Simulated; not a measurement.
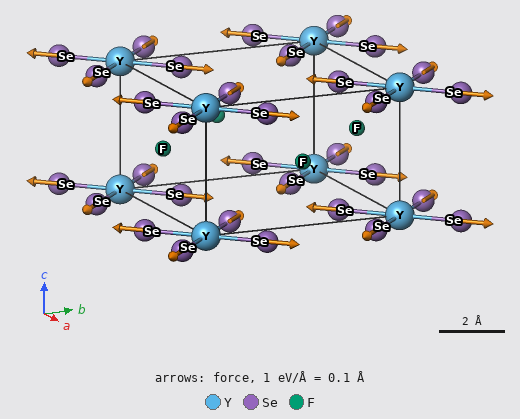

Starting geometry of a crystal of YSe4F2 (a generated structure, set up in P4/mmm) (coarse preliminary run) with the computed forces as orange arrows. Style: ball-and-stick. Shown: the cell of the calculation, slightly off an axis.

Method: DFT PBE, scalar-relativistic, plane waves, PAW.

The input:
```yaml
crystal:
  lattice:
    - [6.61189397, 0.0, 0.0]
    - [0.0, 6.61189397, 0.0]
    - [0.0, 0.0, 4.11502241]
  atoms:
    - { symbol: "Y", position: [0.0, 0.0, 0.0] }
    - { symbol: Se, position: [0.21865666, 0.21865666, 0.0] }
    - { symbol: Se, position: [0.78134334, 0.78134334, 0.0] }
    - { symbol: Se, position: [0.21865666, 0.78134334, 0.0] }
    - { symbol: Se, position: [0.78134334, 0.21865666, 0.0] }
    - { symbol: F, position: [0.0, 0.5, 0.5] }
    - { symbol: F, position: [0.5, 0.0, 0.5] }
basis:
  ecutwfc: 420
kpoints:
  mp_grid: { grid: [4, 4, 4] }
hamiltonian:
  xc: pbe
scf:
  occupations: { method: gaussian, width: 0.1 }
  lower_state_search: "off"
output:
  forces: true
  stress: true
  eigenvalues: true
relax:
  adjacent_minimum: "off"
  f_tol: 0.04
  max_steps: 70
  cell: { stress_tol: 0.4 }
```

Command:
```bash
dft run input.yaml --threads 1 --pin off --max-ram 2048MiB --backend cpu --events-out ev --progress --plain --runs-dir out
```

Question: What follows when this structure is relaxed?

Answer: It isn't relaxed: the largest force vector, on Se atoms, is 11.00 eV/Å. The atoms end up moving mostly along the starting forces (cosine between the two patterns 1.00). The largest moves relative to the cell, 0.85 Å, are those of Se2, Se3, Se4 and Se5. Se2 goes along [1 1 0]. Y and F stay in place. The drawn cell changes as follows: a = b 6.612 → 6.424 Å (−2.8 %), c 4.115 → 3.663 Å (−11.0 %); the volume changes by −16.0 %. Some distances before and after: Se2–Se4 3.720 → 2.415 Å, Se2–Se4 (another image) 2.891 → 4.009 Å, Y1–Se2 2.045 → 2.835 Å. New near contacts form: Se2–Se4 (3.72 → 2.41 Å), Se2–Se5 (3.72 → 2.41 Å), Se3–Se4 (3.72 → 2.41 Å), Se3–Se5 (3.72 → 2.41 Å). The space group stays P4/mmm (No. 123). After 9 accepted moves (11 points after the start) the energy has fallen by 13.935 eV per cell of the calculation. Largest force component: 7.8 eV/Å at the start, 0.0049 eV/Å at the end. The pressure goes from 26.57 to −0.13 GPa. The line search rejected the trial step at point 5 of the run, counted from 0. At 1 point the geometry stayed and the basis and grid were re-selected for the new cell (energy shift of 9.8 meV per cell of the calculation at most each time).

Limits of the set-up: the k-point mesh may be coarse for a cell with partly filled bands.

Time and hardware: the PBE cell relaxation behind this (7 atoms in its input) took 2.3 min of wall time on one thread of Arm Neoverse V2, with a peak memory of 0.49 GiB. The host was shared, and the program was a development build.
